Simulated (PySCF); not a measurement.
## Run report: C₂H₈FGeO₂ (charge −1), NMR shielding calculation

System: C₂H₈FGeO₂, charge −1, SMILES C[O][GeH2-]([F])[O]C.
Method: GIAO PBE0/pcSseg-1 NMR shielding, non-relativistic, gas phase (PySCF 2.14.0).

The geometry comes from this level: PBE0-D3(BJ)/ma-def2-SVP. Figures and captions count atoms from 1; the log counts them from 0 in places.

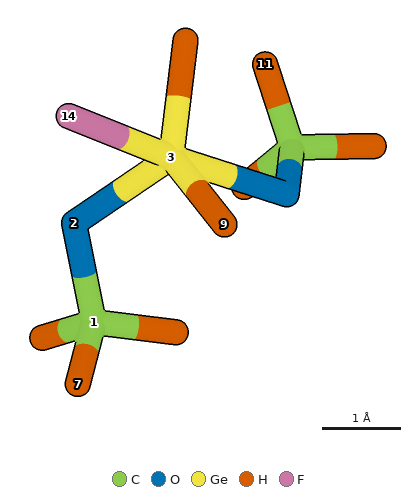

The structure (stick view, seen at a tilt; atoms are numbered from 1 in the order of the input). Sticks mark near contacts. Bond lengths as drawn: C–H 1.11 to 1.12 Å, C–O 1.37 to 1.38 Å, F–Ge 1.89 Å, Ge–H 1.55 Å and Ge–O 1.83 to 1.95 Å.

Input file:
```
{"job": {"kind": "nmr", "xc": "PBE0", "basis": "pcSseg-1", "pop": false}, "charge": -1, "multiplicity": 1}
C     -1.501319    -0.679048    -0.942363
O     -1.069009     0.636186    -0.939014
Ge    -0.466222     1.395808     0.612106
O      0.622930    -0.144570     1.090596
C      1.743358    -0.400270     0.345302
H     -0.872983    -1.338700    -0.311682
H     -2.548994    -0.780844    -0.580611
H     -1.479726    -1.071969    -1.978538
H     -1.301063     1.107343     1.883170
H      0.825318     2.234308     0.401149
H      2.259446     0.530252     0.000765
H      2.493456    -0.976867     0.930973
H      1.538145    -0.992535    -0.578845
F     -1.480731     2.956903     0.304100
```

The first line tells a small driver script what to run in PySCF; the rest is the geometry in Å.

Command:
```bash
OMP_NUM_THREADS=1 python <driver script> task.json out
```

What the program printed:
```
coarse grid: 53216 points
cycle   1  E = -2407.2377740777  dE = -3.230e-01  |g| = 1.455e+00  |ddm| = 3.195e+00
cycle   2  E = -2406.6612985284  dE =  5.765e-01  |g| = 2.294e+00  |ddm| = 3.393e+00
cycle   3  E = -2407.5227896877  dE = -8.615e-01  |g| = 2.406e-01  |ddm| = 2.559e+00
cycle   4  E = -2407.5304319207  dE = -7.642e-03  |g| = 1.118e-01  |ddm| = 2.396e-01
cycle   5  E = -2407.5320032708  dE = -1.571e-03  |g| = 3.936e-02  |ddm| = 1.072e-01
cycle   6  E = -2407.5322674341  dE = -2.642e-04  |g| = 7.124e-03  |ddm| = 3.210e-02
cycle   7  E = -2407.5322742961  dE = -6.862e-06  |g| = 1.429e-03  |ddm| = 6.523e-03
final grid: 112456 points
cycle   8  E = -2407.5323300804  dE =  2.347e-08  |g| = 1.922e-03  |ddm| = 3.951e-03
cycle   9  E = -2407.5323293155  dE =  7.650e-07  |g| = 2.933e-03  |ddm| = 3.679e-03
cycle  10  E = -2407.5323307320  dE = -1.417e-06  |g| = 2.443e-04  |ddm| = 2.097e-03
cycle  11  E = -2407.5323307433  dE = -1.131e-08  |g| = 4.800e-05  |ddm| = 2.179e-04
cycle  12  E = -2407.5323307436  dE = -2.728e-10  |g| = 3.505e-06  |ddm| = 3.637e-05
```

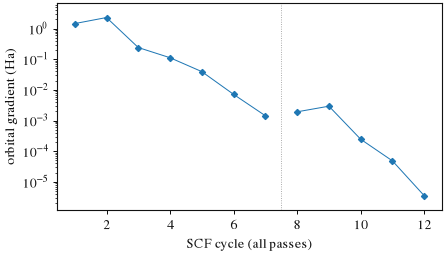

Convergence of the self-consistent field: orbital gradient against the SCF cycle. The dotted line marks the change from a coarse to the final integration grid. The first 7 cycles use a coarse grid, the final grid takes over at cycle 8, and the field converges after 12 cycles in all.

```
converged SCF energy = -2407.5323307436

GIAO shielding tensors (ppm)
atom      isotropic    diamagn.    paramagn.     s11        s22        s33       span
  0 C      132.962     242.343    -109.381    101.905    113.189    183.793     81.888
  1 O      317.112     401.367     -84.255    244.130    332.031    375.174    131.045
  2 Ge    1425.363    2752.588   -1327.226   1294.741   1460.946   1520.401    225.661
  3 O      278.414     400.660    -122.246    195.224    304.867    335.150    139.926
  4 C      130.911     241.031    -110.120    104.235    107.500    180.997     76.763
  5 H       27.076      30.423      -3.348     21.613     26.934     32.681     11.068
  6 H       28.019      28.968      -0.949     23.202     25.454     35.403     12.201
  7 H       28.163      29.219      -1.056     23.967     25.296     35.226     11.259
  8 H       26.100      28.889      -2.790     17.838     24.126     36.335     18.498
  9 H       26.343      28.970      -2.627     19.175     23.850     36.003     16.828
 10 H       28.159      29.497      -1.338     25.332     25.689     33.457      8.124
 11 H       28.000      28.636      -0.636     23.207     25.526     35.266     12.059
 12 H       28.039      30.400      -2.361     22.993     26.318     34.805     11.811
 13 F      258.096     478.181    -220.085    201.128    230.802    342.358    141.230
```

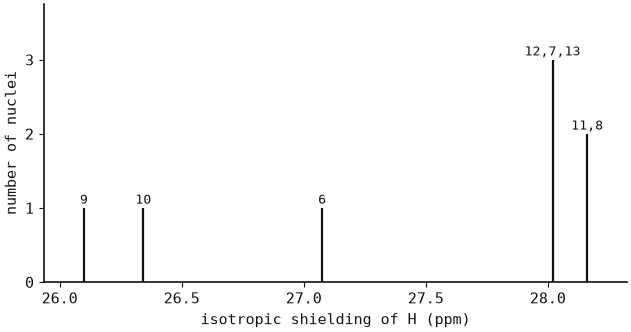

Isotropic shieldings of the hydrogen nuclei in this fixed geometry, labelled by atom number; shielding grows to the right, so chemical shift grows to the left. The least shielded is H9 (26.1 ppm), the most shielded H8 (28.2 ppm).

Summary:

- outcome: converged
- total energy: −2407.532331 hartree
- HOMO: −2.39 eV
- LUMO: 5.36 eV
- isotropic shielding, C: 130.9 to 133.0 ppm
- isotropic shielding, O: 278.4 to 317.1 ppm
- isotropic shielding, Ge: 1425.4 ppm
- isotropic shielding, H: 26.1 to 28.2 ppm
- isotropic shielding, F: 258.1 ppm
- hardware: 1 CPU thread, shared host
- wall time: 19 s
- peak memory: 1.1 GiB

Notes:

Spin–orbit coupling is left out, which matters for the heavy atoms.

Hardware used: one thread of Arm Neoverse V1. The machine was shared with other jobs.
